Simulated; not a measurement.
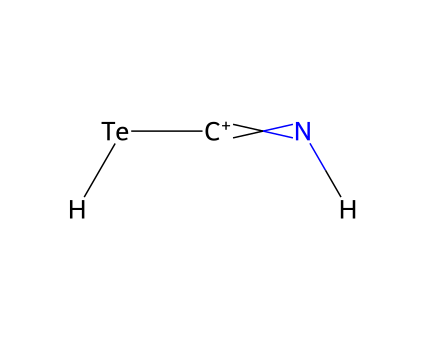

Source: calculation with the program.

A structural formula. State: charge +1, singlet.

Question: Transcribe the drawing into SMILES.

Answer: N=[C+][TeH]

Question: What is the molecular formula?

Answer: CH2NTe, charge +1.

The PBE0-D4/def2-TZVP relaxation behind this (5 atoms in its input) took 16 s on 2 threads of Arm Neoverse V2. The host was shared, so the time is rough. The program was a development build.
